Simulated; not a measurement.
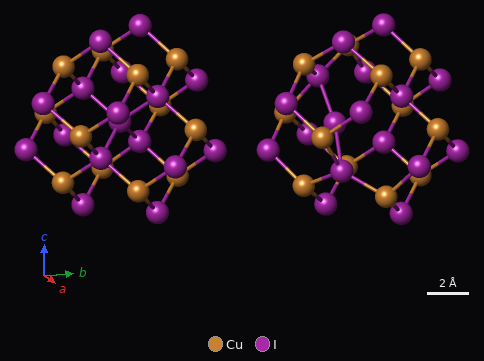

Two geometries of a defect cell of composition Cu31I33 (cell charge +1), drawn at one scale. One is the start of a relaxation, the other its converged end. Style: ball-and-stick. Shown: the atoms within 5.8 Å of the atom that moves most (axes of the cell of the calculation (origin shifted)), slightly off an axis.

Method: DFT, PBEsol, PAW, plane waves. (plane-wave cutoff 420 eV; k-point mesh 1 × 1 × 1; mesh shifted by (0.25, 0.25, 0.25); collinear spin; atoms relaxed in a fixed cell; force threshold 0.03 eV/Å; at most 80 steps)

Question: Which geometry has the lower energy?

Answer: The right one is the relaxed one. An I atom moves most: 1.41 Å along −b. By element the largest moves are I 1.41 Å, Cu 0.41 Å. The lattice vectors keep their values. Near-neighbour distances that change, for instance: I–I 2.580 → 3.674 Å, I–I 2.542 → 2.852 Å, Cu–I 2.536 → 2.650 Å, Cu–I 2.618 → 2.526 Å. Bonds break, among them: I–I (2.58 → 3.67 Å), I–I (2.59 → 3.67 Å). Bond angles that change, for instance: I–I–I 110.0° → 169.7°, Cu–I–I 109.9° → 78.9°, Cu–I–I 108.7° → 78.3°. The energy falls by 7.345 eV per cell of the calculation in 13 geometry steps. Largest force component: 4 eV/Å at the start, 0.013 eV/Å at the end. The program noted that the starting moments weren't kept. The run may lie on a higher electronic state than the lowest, so the end point isn't shown to be the ground-state structure. Cost: 24 s on 1 × NVIDIA GB200 with 8 threads of Arm Neoverse-V2, peak memory 2.3 GiB.

Limits of the set-up: the cell is charged, on a uniform background, and energies carry no finite-size correction.
